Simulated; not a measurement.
# Interface layers in Ti/MgO/Ti, part 5 of 6

The clean Ti/MgO/Ti junction against two with a changed interface. Both electrodes are Ti hcp(0001); the barrier is MgO rock salt(111) (O and O faces). In the first transport cell, after relaxation, the nearest pair of electrode and barrier is Ti–O at 1.82 Å, along the normal, at the lower face and Ti–O at 1.81 Å, along the normal, at the upper one. Added layers are forced onto the same net, whatever their own spacing. All share a net of side 2.93 Å, which strains the lower electrode by +0.0 % and the barrier by -2.5 %, against typed lattice constants near PBE's. The first steps treat the bulk electrodes alone.

PBE DFT, plane waves, PAW files (the session's first sound run).

So far, transmission at the Fermi level (a spin, zone mean): step 4 (T(E) of the junction, inserted clean, atomic planes in the barrier 7) 8.8e-5; step 5 (conductance, inserted clean, atomic planes in the barrier 7) 1.3e-4.

### 7. T(E) of the junction, inserted 1 monolayer of Ag at the left face, gap between the electrodes 13.41 Å

This step: PBE DFT, plane waves, PAW files; ballistic transmission by layer matching between semi-infinite leads.

System of this step: Ti/1 monolayer of Ag/MgO/Ti. The cell holds 30 atoms: 22 Ti, 1 Ag, 4 O and 3 Mg. Cell: a = 2.930 Å, b = 2.930 Å, c = 73.974 Å, α = 90.0°, β = 90.0°, γ = 120.0°. Regions: left electrode, 11 atoms (11 Ti); barrier, 8 atoms (1 Ag, 4 O and 3 Mg); right electrode, 11 atoms (11 Ti). Vacuum lies along c.

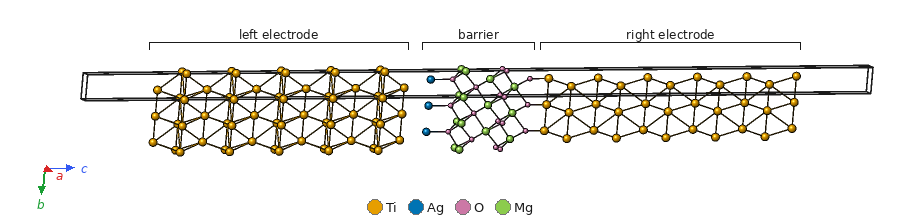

The cell of this step (titanium orange, silver blue, oxygen pink, magnesium green). 1×3×1 cells are drawn. Some periodic images of atoms are drawn too.

A wide window again for the changed junction, to set beside the clean one.

Contents of input.yaml:

```yaml
crystal:
  lattice:
    - [2.93, 0.0, 0.0]
    - [-1.465, 2.5374544331, 0.0]
    - [0.0, 0.0, 73.9744726398]
  atoms:
    - { symbol: Ti, position: [0.33333333, 0.66666667, 0.0946272376] }
    - { symbol: Ti, position: [0.0, 0.0, 0.1261712077] }
    - { symbol: Ti, position: [0.33333333, 0.66666667, 0.1577151779] }
    - { symbol: Ti, position: [0.0, 0.0, 0.189259148] }
    - { symbol: Ti, position: [0.33333333, 0.66666667, 0.2208031181] }
    - { symbol: Ti, position: [0.0, 0.0, 0.2523470882] }
    - { symbol: Ti, position: [0.33333333, 0.66666667, 0.2838910583] }
    - { symbol: Ti, position: [0.0, 0.0, 0.3154350284] }
    - { symbol: Ti, position: [0.33333333, 0.66666667, 0.3469789986] }
    - { symbol: Ti, position: [0.0, 0.0, 0.3785229687] }
    - { symbol: Ti, position: [0.33333333, 0.66666667, 0.4087334583] }
    - { symbol: Ag, position: [0.66666667, 0.33333333, 0.4397578506] }
    - { symbol: O, position: [0.66666667, 0.33333333, 0.467767974] }
    - { symbol: Mg, position: [0.0, 0.0, 0.4816918645] }
    - { symbol: O, position: [0.33333333, 0.66666667, 0.5002532407] }
    - { symbol: Mg, position: [0.66666667, 0.33333333, 0.5154305274] }
    - { symbol: O, position: [0.0, 0.0, 0.53385365] }
    - { symbol: Mg, position: [0.33333333, 0.66666667, 0.5491004243] }
    - { symbol: O, position: [0.66666667, 0.33333333, 0.5660927637] }
    - { symbol: Ti, position: [0.66666667, 0.33333333, 0.5900493327] }
    - { symbol: Ti, position: [0.33333333, 0.66666667, 0.6214770313] }
    - { symbol: Ti, position: [0.66666667, 0.33333333, 0.6530210014] }
    - { symbol: Ti, position: [0.33333333, 0.66666667, 0.6845649716] }
    - { symbol: Ti, position: [0.66666667, 0.33333333, 0.7161089417] }
    - { symbol: Ti, position: [0.33333333, 0.66666667, 0.7476529118] }
    - { symbol: Ti, position: [0.66666667, 0.33333333, 0.7791968819] }
    - { symbol: Ti, position: [0.33333333, 0.66666667, 0.810740852] }
    - { symbol: Ti, position: [0.66666667, 0.33333333, 0.8422848221] }
    - { symbol: Ti, position: [0.33333333, 0.66666667, 0.8738287923] }
    - { symbol: Ti, position: [0.66666667, 0.33333333, 0.9053727624] }
kpoints:
  mp_grid: { grid: [12, 12, 1] }
scf:
  occupations: { method: fermi_dirac, width: 0.1 }
  max_iter: 150
hamiltonian:
  xc: pbe
output:
  transmission:
    kmesh: [18, 18]
    e_range: [-3, 3]
    de: 0.1
    leads: [[4, 6], [24, 26]]
  dos: { projected: true, e_range: [-6, 5], de: 0.05 }
  write_potential: true
  write_density: true
  volumetric_format: npy
  elf: true
```

On the command line:

```console
$ dft run input.yaml --threads 4 --pin off --max-ram 12288MiB --backend cpu --events-out ev --progress --plain --runs-dir out
```

Numbers of over 12 decimals in the logs are rounded to 6 here.

The log of the run:

```text
[...]
Crystal: 30 atoms, lattice volume = 549.981 Å³
Basis set: ecut = 420 eV, 10639 PW (Γ)
Bands: 203, of which v1, the nominal top of the filled ones, is band 169 counted from 1 (168 counted from 0)
Symmetry: 6 space group operations
[...]
k-points: 19 of 144 (time reversal used)
[...]
SCF iter   1: F=—  HF=-70633.924604 eV  |F-HF|=—  |Δ(HF+E_count)|=         —  Δρ=5.08e-2  dr2=6.03e3  ethr=1.77e-3  ⟨swp⟩=10.4  Hψ=17103  notcnv=0
[...]
SCF iter  16: F=-70630.681755 eV  HF=-70630.681755 eV  |F-HF|=5.70e-8  |Δ(HF+E_count)|=   6.76e-8  Δρ=2.02e-6  dr2=6.99e-8  ethr=2.97e-11  ⟨swp⟩=6.0  Hψ=15215  notcnv=0
SCF 1 converged in 16 iterations: F = -70630.681755 eV  dr2 = 6.99e-8
[...]
transmission: 202 of 1998 steps passed
transmission: 402 of 1998 steps passed
[...]
transmission: 1998 of 1998 steps passed
[...]
SCF converged after 16 iterations
Free energy (F): -70630.681755 eV
[...]
Internal energy: -70629.696441 eV  (E = F + TS)
E sigma→0 (E₀):  -70630.189098 eV
Entropy (-TS):   -0.985314 eV (-32.844 meV/atom)
Fermi energy:    10.146437 eV
[...]
--- Band table (eV; the first three rows and the last of 19) ---
  k-point 0: bands = [... 165 lower, 10.8112, 10.8112, 10.8114, 10.8140, 10.8140, 10.8166, 10.8166, 10.8286, ... 30 higher]
  k-point 1: bands = [... 165 lower, 10.6227, 10.6280, 10.6341, 10.6444, 10.6720, 10.6766, 10.6962, 10.7316, ... 30 higher]
  k-point 2: bands = [... 165 lower, 10.2300, 10.2650, 10.2950, 10.3578, 10.3649, 10.5131, 10.5273, 10.5472, ... 30 higher]
  k-point 18: bands = [... 165 lower, 9.4761, 9.7510, 9.9341, 9.9643, 9.9887, 10.0105, 10.0118, 10.0291, ... 30 higher]
--- Transmission ---
  basis      : 61 plane waves across, 54 finite elements along
  points     : 37, standing for a mesh of 18 x 18
[...]
channels       : 5.925926e-1 a spin
[...]
slowest decay  : 0.0320 /Å at (0.2222, 0.2222)
[...]
channels       : 5.925926e-1 a spin
[...]
slowest decay  : 0.0305 /Å at (0.2222, 0.2222)
  junction   : crystal 0 to crystal 1, 19.14 to 51.11 Å
    transmission   : 5.252605e-5 a spin
[...]
```

The job ended after 3.6 min (4 threads of Arm Neoverse V2, shared host; peak memory 3.8 GiB).

Numbers from this step:

```
free energy                                         : -70630.6818 eV
Fermi energy                                        : 10.15 eV
transmission at the Fermi level (a spin, zone mean) : 5.25e-5
channels of the lower lead                          : 0.5926
channels of the upper lead                          : 0.5926
potential step in the lower lead                    : 13.7 meV
potential step in the upper lead                    : 13.6 meV
```

One spin. Transmission, zone mean against energy, zero at the Fermi level:

```
energy (eV)  transmission, zone mean
     -3.000                   0.0884
     -2.600                   0.0813
     -2.500                   0.0274
     -2.300                   0.0372
     -2.000                   0.0601
     -1.500                  0.00576
     -1.000                   0.0122
     -0.900                   0.0166
     -0.500                   6.3e-4
     -0.300                   0.0113
      0.000                   5.3e-5
      0.500                   1.2e-4
      1.000                   8.5e-5
      1.500                   5.4e-5
      2.000                   5.6e-5
      2.500                   8.3e-6
      3.000                   2.5e-5
```

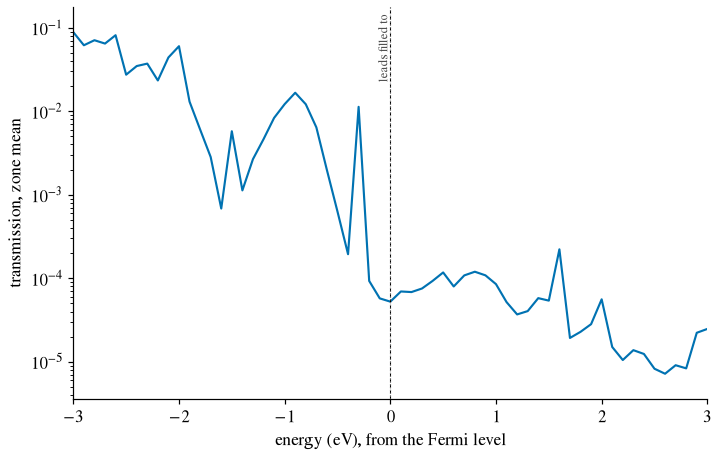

Transmission, zone mean against energy.

One spin. Table of open channels, zone mean by energy, zero at the Fermi level:

```
energy (eV)  lower lead  upper lead
     -3.000       0.503       0.503
     -2.500       0.815       0.815
     -2.000       0.741       0.741
     -1.500       0.571       0.571
     -1.000        1.10        1.10
     -0.500        1.04        1.04
      0.000       0.593       0.593
      0.500        1.25        1.25
      1.000        1.12        1.12
      1.500        1.08        1.08
      2.000        1.10        1.10
      2.500        1.15        1.15
      3.000        1.73        1.73
```

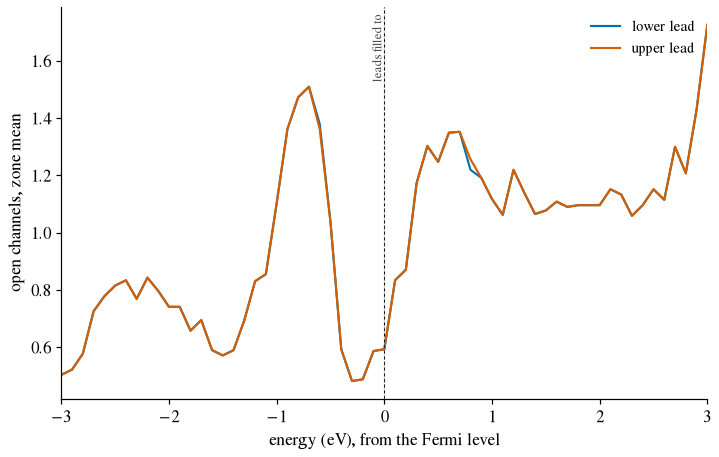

Open channels, zone mean against energy.

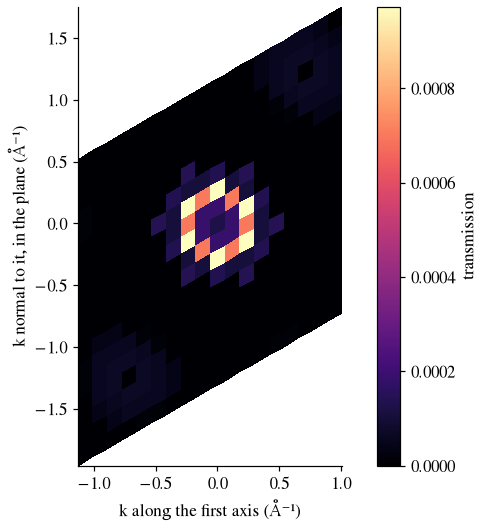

Transmission over k1 and k2. At 0.0000 eV from the Fermi level.

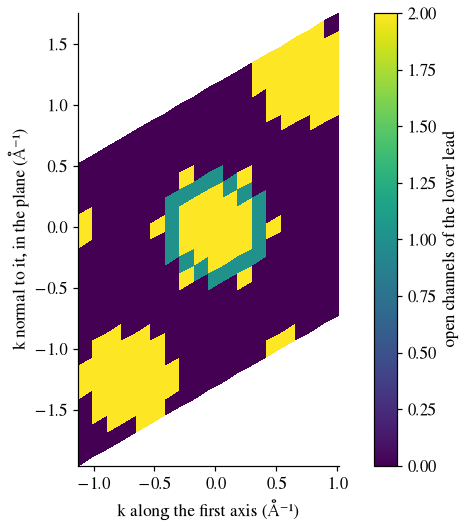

Open channels of the lower lead over k1 and k2. At 0.0000 eV from the Fermi level.

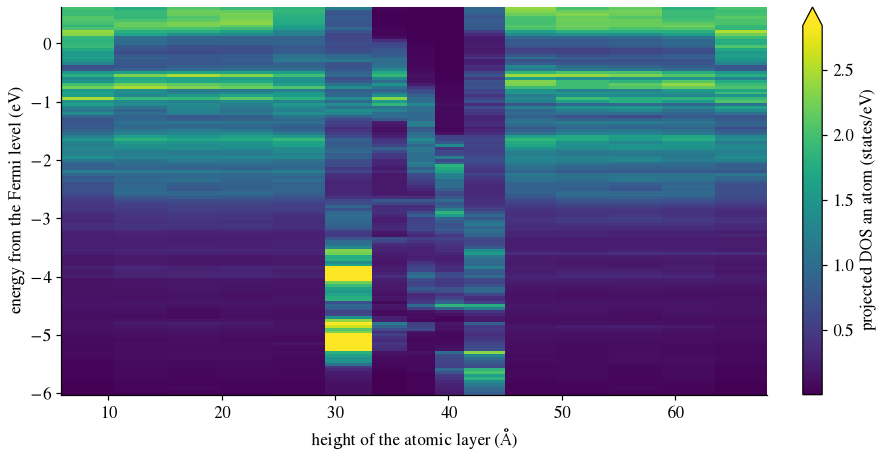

Projected DOS an atom over height of the atomic layer and energy from the Fermi level. Layers: Ti Ti Ti Ti Ti Ti Ti Ti Ti Ti Ti Ag O Mg O Mg O Mg O Ti Ti Ti Ti Ti Ti Ti Ti Ti Ti Ti; projections on atoms miss part of the total, and the computed bands can run out at the top of the range; a column is the mean of 2 neighbouring layers, the last of those left over.

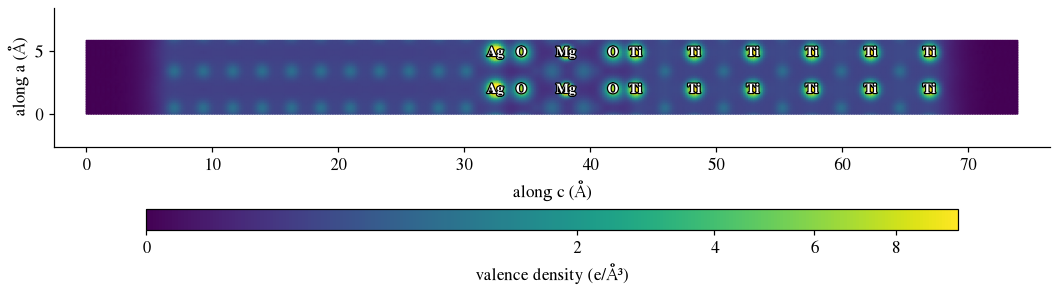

Valence density in the ca plane at fractional y = 0.333, with atoms of Ag and O and Mg and Ti within 0.2 Å of it. It is the smooth field of the valence electrons, not physical close to the nuclei. The colour scale is stretched toward low values.

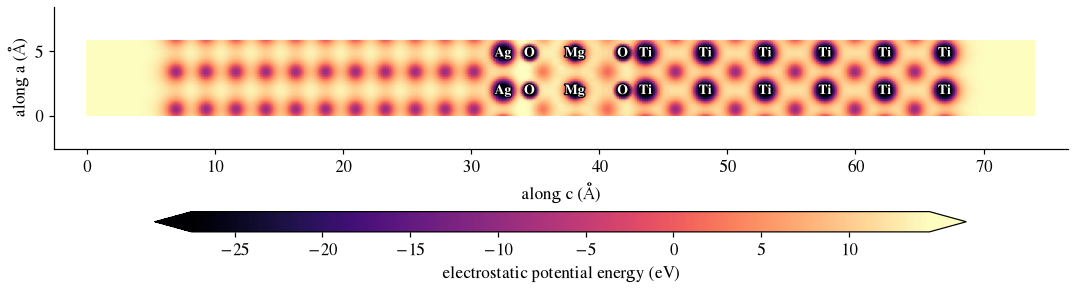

Electrostatic potential energy in the ca plane at fractional y = 0.333, with atoms of Ag and O and Mg and Ti within 0.2 Å of it. With pseudopotentials it is smooth inside the atoms' cores, unlike the true potential.

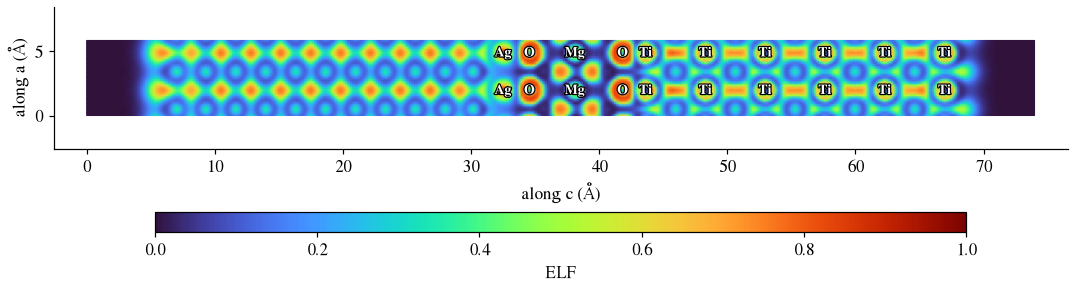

ELF in the ca plane at fractional y = 0.333, with atoms of Ag and O and Mg and Ti within 0.2 Å of it. It is the smooth field of the valence electrons, not physical close to the nuclei.

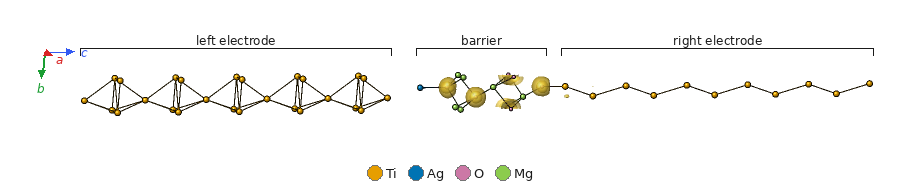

Surface of ELF = 0.79.

At the Fermi level the transmission is 5.3e-5, as a zone mean for one spin on this coarse mesh. In the worse lead the potential repeats within 14 meV, which the program lets pass.

### 8. Conductance on a fine mesh, inserted 1 monolayer of Ag at the left face, gap between the electrodes 13.41 Å

The conductance of the changed junction, on the mesh and energies of the first conductance run.

Changes to input.yaml since step 7:

```diff
@@ -45,10 +45,5 @@
   transmission:
-    kmesh: [18, 18]
-    e_range: [-3, 3]
-    de: 0.1
+    kmesh: [36, 36]
+    e_range: [-0.26, 0.27]
+    de: 0.0375
     leads: [[4, 6], [24, 26]]
-  dos: { projected: true, e_range: [-6, 5], de: 0.05 }
-  write_potential: true
-  write_density: true
-  volumetric_format: npy
-  elf: true
```

The log of the run:

```text
[...]
Crystal: 30 atoms, lattice volume = 549.981 Å³
Basis set: ecut = 420 eV, 10639 PW (Γ)
Bands: 203, of which v1, the nominal top of the filled ones, is band 169 counted from 1 (168 counted from 0)
Symmetry: 6 space group operations
[...]
k-points: 19 of 144 (time reversal used)
[...]
SCF iter   1: F=—  HF=-70633.924604 eV  |F-HF|=—  |Δ(HF+E_count)|=         —  Δρ=5.08e-2  dr2=6.03e3  ethr=1.77e-3  ⟨swp⟩=10.4  Hψ=17103  notcnv=0
[...]
SCF iter  16: F=-70630.681755 eV  HF=-70630.681755 eV  |F-HF|=5.70e-8  |Δ(HF+E_count)|=   6.76e-8  Δρ=2.02e-6  dr2=6.99e-8  ethr=2.97e-11  ⟨swp⟩=6.0  Hψ=15215  notcnv=0
SCF 1 converged in 16 iterations: F = -70630.681755 eV  dr2 = 6.99e-8
[...]
transmission: 664 of 6604 steps passed
transmission: 1324 of 6604 steps passed
[...]
transmission: 6604 of 6604 steps passed
SCF converged after 16 iterations
Free energy (F): -70630.681755 eV
[...]
Internal energy: -70629.696441 eV  (E = F + TS)
E sigma→0 (E₀):  -70630.189098 eV
Entropy (-TS):   -0.985314 eV (-32.844 meV/atom)
Fermi energy:    10.146437 eV
[...]
--- Band table (eV; the first three rows and the last of 19) ---
  k-point 0: bands = [... 165 lower, 10.8112, 10.8112, 10.8114, 10.8140, 10.8140, 10.8166, 10.8166, 10.8286, ... 30 higher]
  k-point 1: bands = [... 165 lower, 10.6227, 10.6280, 10.6341, 10.6444, 10.6720, 10.6766, 10.6962, 10.7316, ... 30 higher]
  k-point 2: bands = [... 165 lower, 10.2300, 10.2650, 10.2950, 10.3578, 10.3649, 10.5131, 10.5273, 10.5472, ... 30 higher]
  k-point 18: bands = [... 165 lower, 9.4761, 9.7510, 9.9341, 9.9643, 9.9887, 10.0105, 10.0118, 10.0291, ... 30 higher]
--- Transmission ---
  basis      : 61 plane waves across, 52 finite elements along
  points     : 127, standing for a mesh of 36 x 36
[...]
filled         : 36.0 meV under the level at which it is neutral
    channels       : 6.666667e-1 a spin
[...]
slowest decay  : 0.0263 /Å at (0.2222, 0.2222)
[...]
filled         : 35.4 meV under the level at which it is neutral
    channels       : 6.666667e-1 a spin
[...]
slowest decay  : 0.0244 /Å at (0.2222, 0.2222)
  junction   : crystal 0 to crystal 1, 19.14 to 51.11 Å
    transmission   : 6.557951e-5 a spin
[...]
resistance     : 5.8160e0 Ω µm² beyond half of each lead's own
```

Wall time 4.6 min (4 threads); peak memory 3.2 GiB.

This step gave:

```yaml
transmission_at_the_fermi_level_a_spin_zone_mean: 6.56e-5
channels_of_the_lower_lead: 0.6667
channels_of_the_upper_lead: 0.6667
ballistic_conductance_of_the_upper_lead: 6.82e14 S/m²
junction_conductance: 1.72e11 S/m²
error_estimates_by_source_in_the_log_s_order: 0.6, 32.6, 28, 44.3, 32.4 %
resistance_area_product_beyond_the_leads: 5.816 Ω um²
```

One spin. Table of transmission, zone mean by energy, zero at the Fermi level:

```
energy (eV)  transmission, zone mean
     -0.260                   2.1e-4
     -0.223                   2.1e-4
     -0.185                   1.0e-4
     -0.147                   9.2e-5
     -0.110                   8.3e-5
     -0.072                   8.6e-5
     -0.035                   9.9e-5
      0.003                   6.6e-5
      0.040                   6.4e-5
      0.077                   6.2e-5
      0.115                   5.9e-5
      0.152                   6.2e-5
      0.190                   6.7e-5
      0.228                   7.3e-5
      0.265                   7.5e-5
```

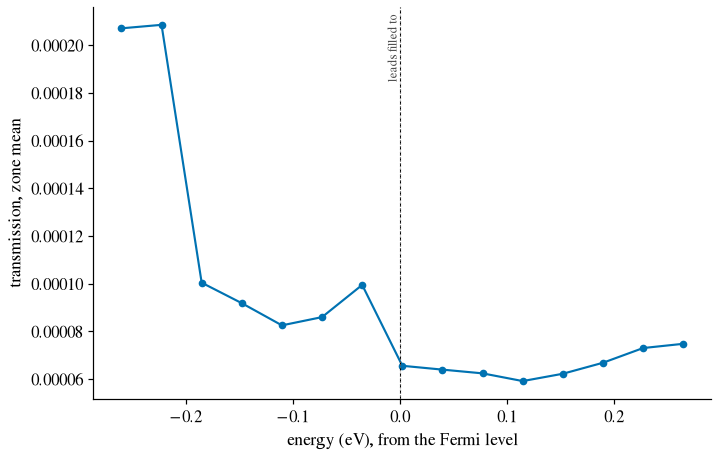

Transmission, zone mean against energy.

One spin. The open channels, zone mean, lower lead = upper lead by energy, zero at the Fermi level:

```
energy (eV)  open channels, zone mean, lower lead = upper lead
     -0.260                                              0.486
     -0.223                                              0.514
     -0.185                                              0.573
     -0.147                                              0.605
     -0.110                                              0.573
     -0.072                                              0.596
     -0.035                                              0.637
      0.003                                              0.667
      0.040                                              0.681
      0.077                                              0.699
      0.115                                              0.755
      0.152                                              0.843
      0.190                                              0.940
      0.228                                              0.991
      0.265                                               1.05
```

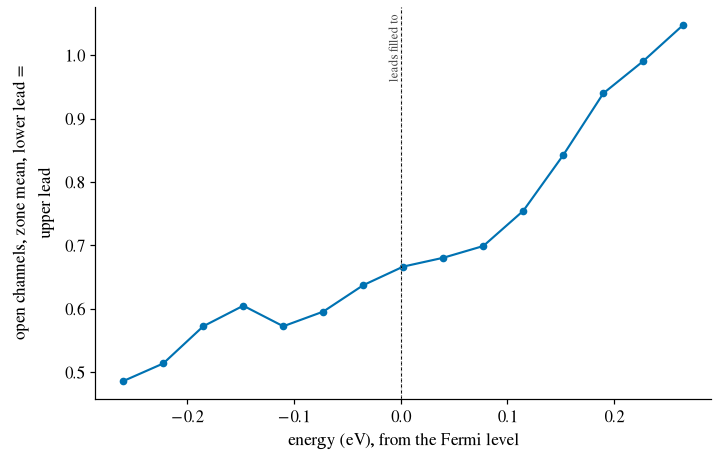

Open channels, zone mean, lower lead = upper lead against energy.

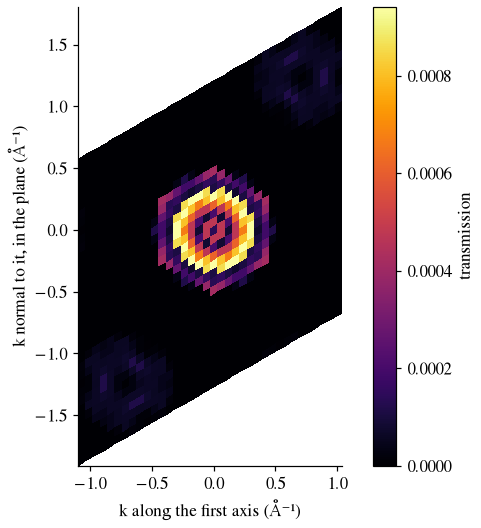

Transmission over k1 and k2. At 0.0025 eV from the Fermi level.

G = 1.7e11 S/m² (1/G = 5.82 Ω µm²), 1.4 times the clean junction, a change inside the error estimates. The largest error estimate is 44 %, from the leads' potential steps. In the worse lead the potential repeats within 14 meV, which the program lets pass, though it still puts 44 % of error on the junction's conductance through them.

(Part 5 of 6 ends here.)

[Logs are printed without paths, hosts, clocks, repeated set-up lines and the standing remarks that a program may print on its own settings, such as how far it seeks lower states.]

[Hosts, paths, dates, database ids (printed as entryN), source tags and the programs' standing remarks are cut or masked in the printed files.]
